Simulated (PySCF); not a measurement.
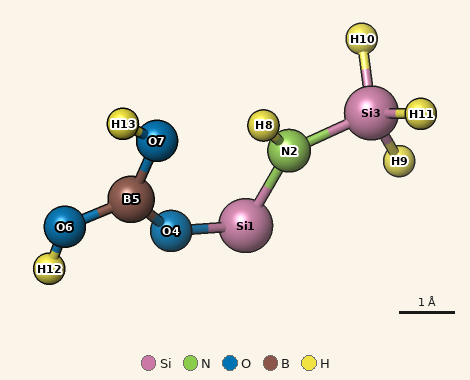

The structure as given in the input (ball-and-stick view, seen at a tilt; atoms are numbered from 1 in the order of the input).

# BSi$_{2}$NH$_{6}$O$_{3}$: geometry relaxation

BSi$_{2}$NH$_{6}$O$_{3}$, SMILES OB(O)O[Si]N[SiH3], computed with PBE0-D3(BJ)/def2-SVP geometry optimisation, gas phase (PySCF 2.14.0).

Input file
```
{"job": {"xc": "PBE0", "basis": "def2-SVP", "d3": "d3bj", "grid": 2, "kind": "geom", "shake": 0.01}, "charge": 0, "multiplicity": 1}
Si     0.985907    -0.650531     1.168239
N      1.053525    -0.007765    -0.440040
Si     2.419752     0.162157    -1.474428
O     -0.595355    -0.509387     1.546730
B     -1.828864    -0.130134     1.088513
O     -2.952367    -0.255960     1.865889
O     -1.969125     0.422646    -0.142860
H      0.190191     0.311839    -0.833522
H      3.561395    -0.323716    -0.654302
H      2.248015    -0.627951    -2.679322
H      2.605607     1.571153    -1.829803
H     -2.793121    -0.647255     2.735790
H     -2.915351     0.667531    -0.343480
```

The first line tells a small driver script what to run in PySCF; the rest is the geometry in Å.

Launched with:
```bash
OMP_NUM_THREADS=1 python <driver script> task.json out
```

Log
```
step   0  E = -887.10273961  max force = 0.033454
step   1  E = -887.10890348  max force = 0.015960
step   2  E = -887.10929658  max force = 0.003518
step   3  E = -887.10934168  max force = 0.001872
step   4  E = -887.10935266  max force = 0.000826
step   5  E = -887.10935579  max force = 0.000458
step   6  E = -887.10935731  max force = 0.000268
optimisation converged
```

Trajectory as extended XYZ (Å, eV, eV/Å), 7 frames, from step=0 to step=6
```
13
Properties=species:S:1:pos:R:3:forces:R:3 step=0 energy=-24139.29509
Si    0.9859   -0.6505    1.1682    1.7086  -0.2046  -0.2267
N     1.0535   -0.0078   -0.4400   -0.0001  -0.2765   0.6155
Si    2.4198    0.1622   -1.4744    0.4229  -0.0325   0.7242
O    -0.5954   -0.5094    1.5467   -1.7203   0.0938   0.2892
B    -1.8289   -0.1301    1.0885   -0.4411   0.0287   0.6625
O    -2.9524   -0.2560    1.8659    0.2493  -0.1341   0.0506
O    -1.9691    0.4227   -0.1429   -1.3356   0.4857  -0.7757
H     0.1902    0.3118   -0.8335   -1.0264   0.3139  -0.3076
H     3.5614   -0.3237   -0.6543    0.2346  -0.0362  -0.1176
H     2.2480   -0.6280   -2.6793    0.0312  -0.4311  -0.7733
H     2.6056    1.5712   -1.8298    0.1761   0.5316  -0.2516
H    -2.7931   -0.6473    2.7358    0.1111   0.1147  -0.3140
H    -2.9154    0.6675   -0.3435    1.5897  -0.4534   0.4244
13
Properties=species:S:1:pos:R:3:forces:R:3 step=1 energy=-24139.46281
Si    0.9623   -0.6468    1.1517   -0.2237   0.0601  -0.0243
N     0.9619    0.0111   -0.4521    0.1690  -0.0316   0.0357
Si    2.3657    0.1834   -1.4791    0.1056   0.0488  -0.1470
O    -0.6861   -0.5130    1.5466    0.1574  -0.0674   0.1426
B    -1.8692   -0.1019    1.0101    0.2021  -0.0280  -0.2438
O    -3.0332   -0.2123    1.7021   -0.1048   0.0792  -0.0738
O    -1.8901    0.4170   -0.2628    0.6883  -0.2398   0.4108
H     0.0623    0.3270   -0.8265   -0.0603  -0.0046   0.0120
H     3.5592   -0.3086   -0.7255   -0.0716   0.0125   0.0368
H     2.2381   -0.6101   -2.7403   -0.0299  -0.0185   0.0054
H     2.5898    1.6087   -1.8798   -0.0153  -0.0194   0.0432
H    -2.8800   -0.5960    2.5692    0.0039  -0.0415   0.1034
H    -2.7695    0.6520   -0.5230   -0.8207   0.2500  -0.3010
13
Properties=species:S:1:pos:R:3:forces:R:3 step=2 energy=-24139.47351
Si    0.9601   -0.6484    1.1619   -0.0307   0.0189  -0.0001
N     0.9812   -0.0016   -0.4467   -0.0381   0.0005  -0.0034
Si    2.3727    0.1872   -1.4890    0.0479  -0.0105  -0.0179
O    -0.6874   -0.5245    1.5522    0.0473  -0.0558   0.0011
B    -1.8682   -0.1132    1.0072    0.0291   0.1295  -0.0992
O    -3.0369   -0.2096    1.6974   -0.0269  -0.0335   0.0291
O    -1.8908    0.4252   -0.2555   -0.1476  -0.0031  -0.0219
H     0.0765    0.3013   -0.8220   -0.0311   0.0097   0.0068
H     3.5647   -0.2879   -0.7271    0.0004   0.0009   0.0113
H     2.2420   -0.6166   -2.7438   -0.0157   0.0028   0.0089
H     2.5738    1.6148   -1.8868   -0.0080  -0.0027   0.0123
H    -2.8931   -0.5955    2.5675   -0.0076   0.0021  -0.0023
H    -2.7832    0.6795   -0.5247    0.1809  -0.0589   0.0752
13
Properties=species:S:1:pos:R:3:forces:R:3 step=3 energy=-24139.47474
Si    0.9636   -0.6517    1.1608   -0.0112   0.0187  -0.0291
N     0.9716    0.0065   -0.4428    0.0232   0.0077  -0.0037
Si    2.3635    0.1887   -1.4863    0.0058  -0.0045  -0.0058
O    -0.6808   -0.5266    1.5561   -0.0132  -0.0222   0.0529
B    -1.8576   -0.1119    1.0050    0.0126  -0.0089  -0.0388
O    -3.0306   -0.2034    1.6903    0.0037   0.0047   0.0130
O    -1.8738    0.4050   -0.2654   -0.0962   0.0288  -0.0134
H     0.0657    0.3191   -0.8087   -0.0002  -0.0151   0.0038
H     3.5505   -0.3035   -0.7274    0.0032  -0.0003   0.0034
H     2.2189   -0.6052   -2.7456   -0.0022   0.0034   0.0017
H     2.5760    1.6176   -1.8719    0.0033   0.0026   0.0010
H    -2.8924   -0.5810    2.5650   -0.0009   0.0046  -0.0111
H    -2.7632    0.6568   -0.5387    0.0722  -0.0195   0.0261
13
Properties=species:S:1:pos:R:3:forces:R:3 step=4 energy=-24139.47504
Si    0.9594   -0.6490    1.1511   -0.0022   0.0078   0.0027
N     0.9706    0.0063   -0.4535   -0.0121   0.0020   0.0028
Si    2.3714    0.1886   -1.4855    0.0003   0.0021  -0.0101
O    -0.6845   -0.5286    1.5507    0.0142  -0.0128   0.0004
B    -1.8630   -0.1116    1.0043   -0.0004  -0.0086   0.0056
O    -3.0307   -0.2061    1.6984   -0.0136   0.0130  -0.0106
O    -1.8882    0.4112   -0.2631    0.0419  -0.0161   0.0253
H     0.0652    0.3133   -0.8255    0.0105  -0.0055   0.0030
H     3.5526   -0.2992   -0.7144   -0.0039   0.0002   0.0007
H     2.2379   -0.6088   -2.7436    0.0008   0.0019  -0.0010
H     2.5843    1.6171   -1.8725    0.0037   0.0009   0.0007
H    -2.8857   -0.5865    2.5706    0.0033   0.0008  -0.0043
H    -2.7779    0.6637   -0.5265   -0.0425   0.0141  -0.0151
13
Properties=species:S:1:pos:R:3:forces:R:3 step=5 energy=-24139.47512
Si    0.9603   -0.6515    1.1525    0.0094   0.0069   0.0000
N     0.9708    0.0043   -0.4520   -0.0020  -0.0014   0.0014
Si    2.3698    0.1906   -1.4861   -0.0019  -0.0004   0.0018
O    -0.6837   -0.5337    1.5527   -0.0217  -0.0172   0.0076
B    -1.8614   -0.1152    1.0052    0.0098   0.0188  -0.0065
O    -3.0324   -0.2019    1.6949    0.0106  -0.0057   0.0059
O    -1.8824    0.4077   -0.2619    0.0205  -0.0076  -0.0065
H     0.0645    0.3089   -0.8233    0.0005  -0.0001   0.0002
H     3.5524   -0.2958   -0.7163   -0.0006  -0.0003  -0.0008
H     2.2364   -0.6056   -2.7448   -0.0003   0.0017  -0.0011
H     2.5804    1.6199   -1.8717    0.0016   0.0001   0.0010
H    -2.8923   -0.5810    2.5684   -0.0024  -0.0026   0.0054
H    -2.7708    0.6639   -0.5272   -0.0236   0.0078  -0.0085
13
Properties=species:S:1:pos:R:3:forces:R:3 step=6 energy=-24139.47516
Si    0.9598   -0.6545    1.1535    0.0118   0.0047  -0.0026
N     0.9710    0.0046   -0.4496    0.0041   0.0017  -0.0001
Si    2.3688    0.1923   -1.4851   -0.0023  -0.0014   0.0070
O    -0.6846   -0.5371    1.5525   -0.0115  -0.0098  -0.0027
B    -1.8608   -0.1168    1.0031   -0.0008   0.0075   0.0070
O    -3.0308   -0.1986    1.6950    0.0012   0.0006  -0.0003
O    -1.8817    0.4011   -0.2662   -0.0134   0.0026  -0.0092
H     0.0647    0.3107   -0.8195   -0.0039  -0.0017  -0.0043
H     3.5513   -0.2984   -0.7182    0.0019  -0.0010  -0.0011
H     2.2326   -0.5995   -2.7463   -0.0010   0.0016  -0.0005
H     2.5815    1.6225   -1.8663    0.0004   0.0003   0.0010
H    -2.8902   -0.5748    2.5697   -0.0003  -0.0011   0.0004
H    -2.7702    0.6591   -0.5322    0.0138  -0.0040   0.0056
```

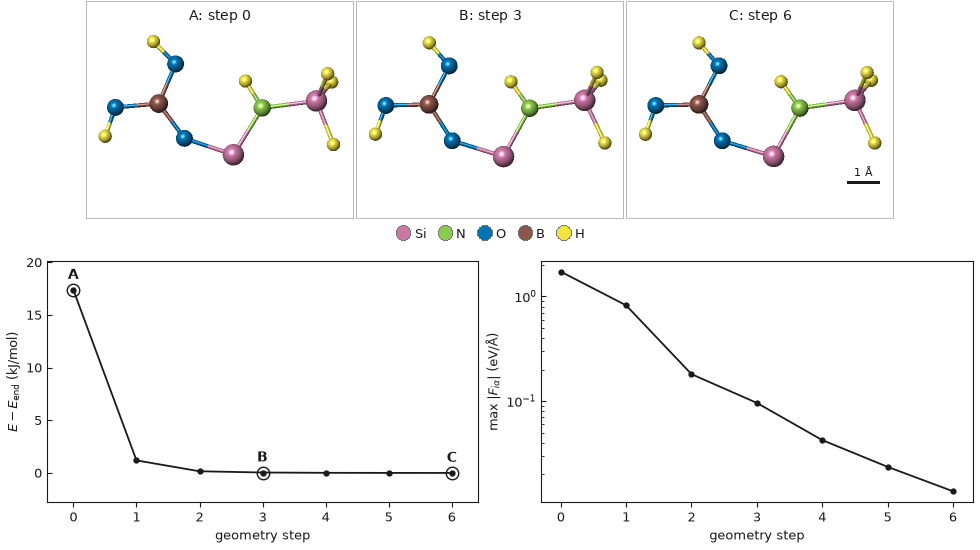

Frames of the relaxation (ball-and-stick view, seen on its broad side) above the curves, on which the letters mark them (steps are counted from 0).

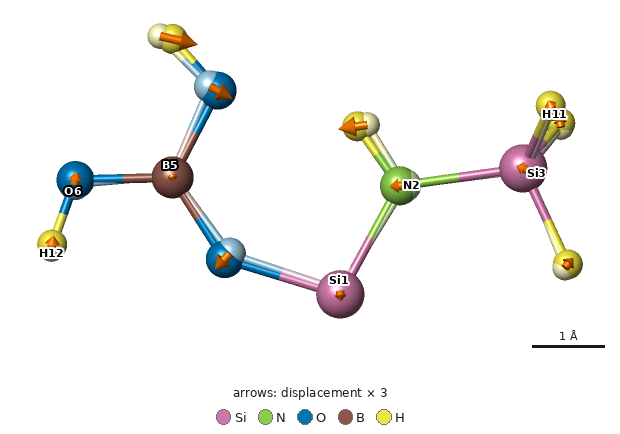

Start (faint) and end (solid) with the displacements as orange arrows, magnified 3 times (ball-and-stick view, seen on its broad side). The two geometries are laid on each other by the best rigid fit. After 6 geometry steps the energy has fallen by 17.4 kJ/mol. The largest force component goes from 1.7 to 0.014 eV/Å. H13 moves most after the best rigid fit: 0.18 Å. By element the largest moves are H 0.18 Å, O 0.12 Å, N 0.07 Å, Si 0.05 Å, B 0.03 Å. Among the contacts that change: Si1–O4 1.632 → 1.696 Å, Si3–H10 1.451 → 1.495 Å, O7–H13 0.998 → 0.963 Å, Si3–H11 1.465 → 1.495 Å. Among the angles that change: Si1–O4–B5 145.0° → 139.7°, B5–O6–H12 114.3° → 111.1°, N2–Si3–H9 104.2° → 107.1°. (Atoms are counted from 1 in the order of the input.)

Key numbers

```json
{"quantity": "outcome", "value": "converged"}
{"quantity": "total energy", "value": "−887.109357 hartree"}
{"quantity": "dipole moment", "value": "2.05 D"}
{"quantity": "point group", "value": "Cs"}
{"quantity": "hardware", "value": "1 CPU thread, shared host"}
{"quantity": "wall time", "value": "49 s"}
{"quantity": "peak memory", "value": "0.7 GiB"}
```

Hardware used: one thread of Intel Xeon 6975P-C. The machine was shared with other jobs.
